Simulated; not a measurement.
A series of calculations on HBr and related structures

**1. Relaxation**

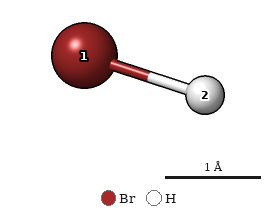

Starting structure of HBr. A ball-and-stick model, seen at a tilt.

It is one of the separated products of a reaction.

The calculation used an electronic-structure code, RKS PBE0-D4/def2-TZVP.

Input file:
```yaml
crystal:
  periodic: [false, false, false]
  atoms:
    - {symbol: Br, position_ang: [0.614122, -0.700290, -2.931227]}
    - {symbol: H, position_ang: [0.190216, 0.120644, -1.777605]}
basis:
  gaussian: {orbitals: def2-TZVP}
hamiltonian: {xc: pbe0, dispersion: d4}
relax: {f_tol: 0.005, max_steps: 200}
```

Run as
```bash
dft run in.yaml --threads 4 --pin off --events-out ev --progress --plain --max-ram 9574MiB
```

Where does the relaxation end?

The energy falls by 3.77 kJ/mol in 3 geometry steps. The largest force component goes from 1 to under 0.0001 eV/Å. The largest moves after the best rigid fit, 0.029 Å, are those of Br1 and H2. Largest moves by element: Br 0.029 Å, H 0.029 Å. Some distances before and after: Br1–H2 1.478 → 1.421 Å. The run took 1.1 s on 4 threads of Arm Neoverse V2, with other jobs on the host.

History of the run:

```
step  E − E(0), kJ/mol  largest force component, eV/Å
   0              0.00                         1.0126
   1             -3.73                         0.1194
   2             -3.77                         0.0053
   3             -3.77                         0.0000
```

The structure at the end:

```xyz
2

Br    0.6059   -0.6843   -2.9088
H     0.1985    0.1047   -1.8000
```

**2. Relaxation**

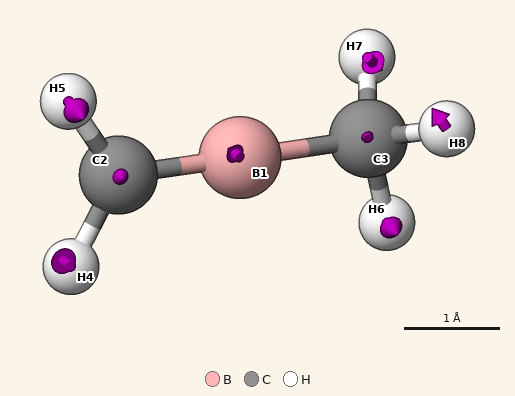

This is a relaxation of C₂H₅B. The starting structure is drawn; purple arrows show the displacements, 5 times their true length. The two geometries are superimposed by the best rigid fit.

The picture is a ball-and-stick view, seen at a tilt.

It is one of the separated products of a reaction.

All numbers below come from RKS PBE0-D4/def2-TZVP.

The input:
```yaml
crystal:
  periodic: [false, false, false]
  atoms:
    - {symbol: B, position_ang: [-0.131731, 0.299797, 0.502661]}
    - {symbol: C, position_ang: [-0.401384, 1.377727, -0.326187]}
    - {symbol: C, position_ang: [0.161862, -0.949711, 1.308679]}
    - {symbol: H, position_ang: [-1.394924, 1.571579, -0.719319]}
    - {symbol: H, position_ang: [0.333680, 2.149934, -0.532398]}
    - {symbol: H, position_ang: [-0.702811, -1.617096, 1.198595]}
    - {symbol: H, position_ang: [1.022680, -1.488664, 0.902741]}
    - {symbol: H, position_ang: [0.308289, -0.764020, 2.374061]}
basis:
  gaussian: {orbitals: def2-TZVP}
hamiltonian: {xc: pbe0, dispersion: d4}
relax: {f_tol: 0.005, max_steps: 200}
```

Command:
```bash
dft run in.yaml --threads 4 --pin off --events-out ev --progress --plain --max-ram 9574MiB
```

Question: What did the optimiser do to the structure, and how much energy did it gain?

Answer: The atom that moves furthest after the best rigid fit is H5 (0.10 Å). By element the largest moves are H 0.10 Å, B 0.05 Å, C 0.03 Å. Some distances before and after: B1–C3 1.516 → 1.524 Å, B1–C2 1.386 → 1.380 Å. Bond angles that change, for instance: C2–B1–C3 175.4° → 178.2°. Over 7 accepted moves (10 points after the start) the energy falls by 0.90 kJ/mol. Largest force component: 0.45 eV/Å at the start, 0.0015 eV/Å at the end. The line search rejected the trial steps at points 1, 2, 8 of the run, counted from 0. The forces were under the threshold at step 6 (counted from 0), but the run went on from there. The run took 9 s on 4 threads of Arm Neoverse V2, with other jobs on the host.

**3. Reaction**

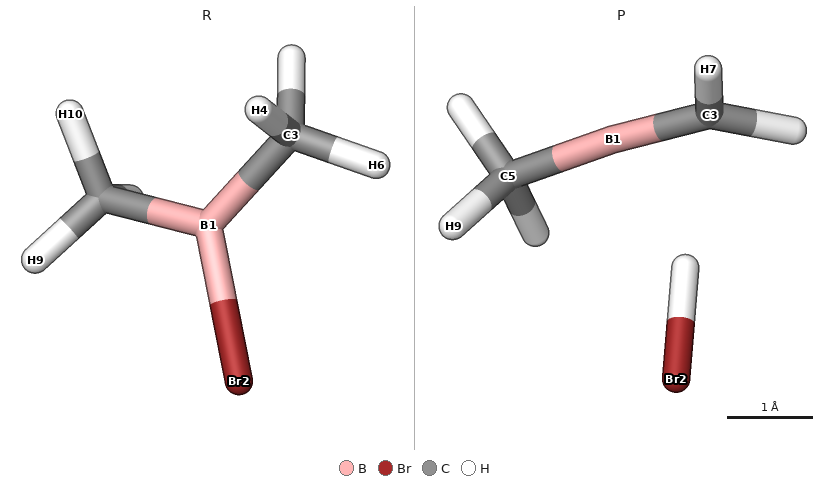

Reactant (R) and product (P) of one elementary step of C$_{2}$H$_{6}$BBr. A stick model, seen at a tilt.

Stationary points at PBE0-D4/def2-TZVP, single-point energies with CCSD(T)/CBS, PBE-QIDH, r2SCAN-D4, B2PLYP, B97M-V, B3LYP-D4 (def2-TZVPP where no basis is named). The energies are electronic, without zero-point or thermal terms, and both ends are the minima reached downhill from the saddle, with any fragments still in contact. CCSD(T)/CBS stands for a frozen-core estimate: MP2 correlation extrapolated from def2-TZVPP and def2-QZVPP, CCSD(T) minus MP2 from the smaller set.

> What is the transition state like, and how high is the barrier?

Counted by bonded pieces, R holds C₂H₆BBr and P holds C₂H₅B + HBr. From R over the saddle to P, a bond forms: Br–H (3.43 → 1.62 → 1.48 Å). Bonds break: B–Br (1.94 → 2.74 → 3.65 Å), C–H (1.10 → 1.68 → 2.01 Å). The saddle has one imaginary mode, 531i cm⁻¹. With CCSD(T)/CBS the barrier is 297.9 kJ/mol from R and 31.5 kJ/mol from P, and P lies 266.3 kJ/mol above R. By Pauling bond orders of the changing bonds the saddle lies closer to P, the higher end, as Hammond's postulate suggests.

```csv
level,barrier from R (kJ/mol),barrier from P (kJ/mol),P less R (kJ/mol)
CCSD(T)/CBS,297.9,31.5,266.3
PBE-QIDH,305.2,28.3,276.9
r2SCAN-D4,276.1,19.9,256.1
B2PLYP,289.9,34.7,255.2
B97M-V,286.5,31.8,254.7
B3LYP-D4,277.0,31.6,245.4
```

Against CCSD(T)/CBS, PBE-QIDH comes closest on the barrier from R (+7.4 kJ/mol) and r2SCAN-D4 misses most (−21.8 kJ/mol).

The saddle point in the same view, with dashed sticks for the bonds that form or break:

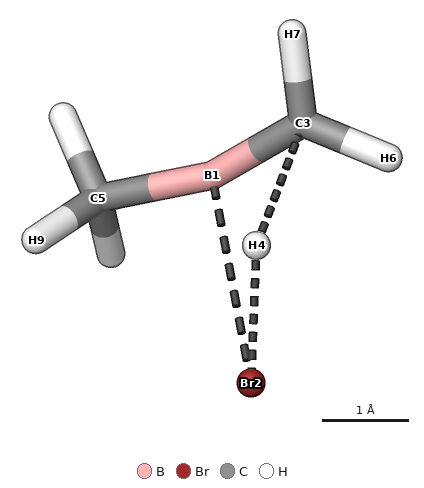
